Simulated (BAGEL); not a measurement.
**CH4Si (SMILES C[SiH]) at HF/3-21G (density fitting with qzvpp-jkfit)**

What is the energy change on altering one bond length of CH4Si at HF/3-21G (density fitting with qzvpp-jkfit)? 

Program for the calculation: BAGEL 1.2.2.

2 further runs of the same task are left out: 2 set aside as unsound or not needed.

**1. The system as given**

CH4Si: 6 atoms, total charge 0, spin state singlet. SMILES: `C[SiH]`. The coordinates come from a PBE0-D4/def2-TZVP relaxation.

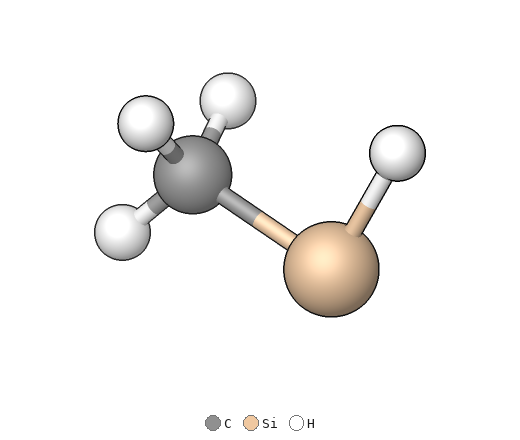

Viewed from a chosen angle; carbon grey, silicon light orange, hydrogen white.

**2. A single-point energy at HF/3-21G (density fitting with qzvpp-jkfit)**

calc.json reads:

```json
{ "bagel": [

{
  "title": "molecule",
  "basis": "3-21g",
  "df_basis": "qzvpp-jkfit",
  "angstrom": true,
  "geometry": [
    { "atom": "C", "xyz": [   -0.093500,   -0.366000,   -0.370300 ] },
    { "atom": "Si", "xyz": [    0.917300,    0.209800,    1.122300 ] },
    { "atom": "H", "xyz": [   -1.156900,   -0.410100,   -0.102200 ] },
    { "atom": "H", "xyz": [    0.215000,   -1.335600,   -0.763000 ] },
    { "atom": "H", "xyz": [   -0.024000,    0.382000,   -1.170800 ] },
    { "atom": "H", "xyz": [    0.142200,    1.520000,    1.284000 ] }
  ]
},
{ "title": "hf", "charge": 0 },
{ "title": "print", "file": "orbitals.molden", "orbitals": true }

]}
```

Launch:

```console
BAGEL_NUM_THREADS=1 BAGEL calc.json > calc.out
```

Standard output:

```text
* using 1 threads per process

  ===============================================================
  ===============================================================

  *** Geometry ***

  { "atom" : "C", "xyz" : [     -0.176689,     -0.691640,     -0.699766 ] },
  { "atom" : "Si", "xyz" : [      1.733446,      0.396465,      2.120840 ] },
  { "atom" : "H", "xyz" : [     -2.186224,     -0.774977,     -0.193130 ] },
  { "atom" : "H", "xyz" : [      0.406291,     -2.523918,     -1.441861 ] },
  { "atom" : "H", "xyz" : [     -0.045353,      0.721875,     -2.212491 ] },
  { "atom" : "H", "xyz" : [      0.268719,      2.872384,      2.426408 ] },

  Number of auxiliary basis functions:      275

  Since a DF basis is specified, we compute 2- and 3-index integrals:
    o Being stored without compression. Storage requirement is 0.002 GB

  Number of basis functions:       30
  Number of electrons      :       24

    * METHOD: MOLECULE                             0.04

  *** RHF ***

  === Nuclear Repulsion ===
    48.6036936582

      * DIIS with orbital gradients will be used.

  === RHF iteration (3-21g) ===
      0       -327.28285558          0.02253925           0.00
      1       -327.31806961          0.00833966           0.00
      2       -327.32371891          0.00171660           0.00
      3       -327.32416042          0.00022341           0.00
      4       -327.32417598          0.00004243           0.00
      5       -327.32417637          0.00000865           0.00
      6       -327.32417639          0.00000154           0.00
      7       -327.32417639          0.00000028           0.00
      8       -327.32417639          0.00000006           0.00
      9       -327.32417639          0.00000002           0.00
     10       -327.32417639          0.00000001           0.00
    * SCF iteration converged.

    * Permanent dipole moment:
           (    0.329020,     0.009098,     0.352968) a.u.

    * METHOD: HF                                   0.07

    * METHOD: PRINT                                0.00

  ===============================================================
```

Run time: 0.28 s. Hardware: 1 thread of Arm Neoverse V2, shared host.

**3. The distorted shape, same level**

job.json reads:

```json
{ "bagel" : [

{
  "title" : "molecule",
  "basis" : "3-21g",
  "df_basis" : "qzvpp-jkfit",
  "angstrom" : "true",
  "geometry" : [
    { "atom" : "C", "xyz" : [       1.182545,      -0.313081,      -0.692011 ] },
    { "atom" : "Si", "xyz" : [       2.193345,       0.262719,       0.800589 ] },
    { "atom" : "H", "xyz" : [      -1.156900,      -0.410100,      -0.102200 ] },
    { "atom" : "H", "xyz" : [       1.491045,      -1.282681,      -1.084711 ] },
    { "atom" : "H", "xyz" : [       1.252045,       0.434919,      -1.492511 ] },
    { "atom" : "H", "xyz" : [       1.418245,       1.572919,       0.962289 ] }
  ]
},

{
  "title" : "hf"
},

{
  "title" : "print",
  "file" : "orbitals.molden",
  "orbitals" : "true"
}

]}
```

Launch:

```console
BAGEL_NUM_THREADS=1 BAGEL job.json > job.out
```

Standard output:

```text
* using 1 threads per process

  ===============================================================
  ===============================================================

  *** Geometry ***

  { "atom" : "C", "xyz" : [      2.234686,     -0.591637,     -1.307711 ] },
  { "atom" : "Si", "xyz" : [      4.144821,      0.496467,      1.512894 ] },
  { "atom" : "H", "xyz" : [     -2.186224,     -0.774977,     -0.193130 ] },
  { "atom" : "H", "xyz" : [      2.817667,     -2.423916,     -2.049807 ] },
  { "atom" : "H", "xyz" : [      2.366022,      0.821878,     -2.820437 ] },
  { "atom" : "H", "xyz" : [      2.680095,      2.972386,      1.818463 ] },

  Number of auxiliary basis functions:      275

  Since a DF basis is specified, we compute 2- and 3-index integrals:
    o Being stored without compression. Storage requirement is 0.002 GB

  Number of basis functions:       30
  Number of electrons      :       24

    * METHOD: MOLECULE                             0.04

  *** RHF ***

  === Nuclear Repulsion ===
    45.8637882137

      * DIIS with orbital gradients will be used.

  === RHF iteration (3-21g) ===
      0       -327.05578039          0.02309657           0.00
      1       -327.09877031          0.01467409           0.00
      2       -327.11637190          0.00309493           0.00
      3       -327.11889403          0.00101592           0.00
      4       -327.11922244          0.00043301           0.00
      5       -327.11930294          0.00014610           0.00
      6       -327.11931199          0.00005072           0.00
      7       -327.11931307          0.00001156           0.00
      8       -327.11931312          0.00000378           0.00
      9       -327.11931312          0.00000127           0.00
     10       -327.11931313          0.00000032           0.00
     11       -327.11931313          0.00000011           0.00
     12       -327.11931313          0.00000004           0.00
     13       -327.11931313          0.00000002           0.00
     14       -327.11931313          0.00000001           0.00
    * SCF iteration converged.

    * Permanent dipole moment:
           (   -0.332462,    -0.068322,     0.410823) a.u.

    * METHOD: HF                                   0.09

    * METHOD: PRINT                                0.00

  ===============================================================
```

Run time: 0.28 s. Hardware: 1 thread of Arm Neoverse V2, shared host.

**4. Outcome**

At HF/3-21G (density fitting with qzvpp-jkfit):

| quantity | value |
| --- | --- |
| first shape: total energy | -327.32418 Eh |
| first shape: dipole moment | 1.23 D |
| first shape: HOMO energy | -8.56 eV |
| first shape: LUMO energy | 0.72 eV |
| first shape: HOMO–LUMO gap | 9.28 eV |
| distorted shape: total energy | -327.11931 Eh |
| distorted shape: dipole moment | 1.35 D |
| distorted shape: HOMO energy | -8.27 eV |
| distorted shape: LUMO energy | -0.53 eV |
| distorted shape: HOMO–LUMO gap | 7.74 eV |
| energy change with the C1–H3 bond stretched from 1.098 to 2.415 Å | 5.575 eV |

**Reading.** One bond (distorted shape) is far stretched, which a spin-restricted single reference describes badly; a broken-symmetry solution may lie lower. With the C1–H3 bond stretched from 1.098 to 2.415 Å the energy rises by 5.57 eV (538 kJ/mol). The first shape isn't relaxed at this level, so the change isn't measured from a minimum. A restricted reference can't describe the breaking bond well at this length.
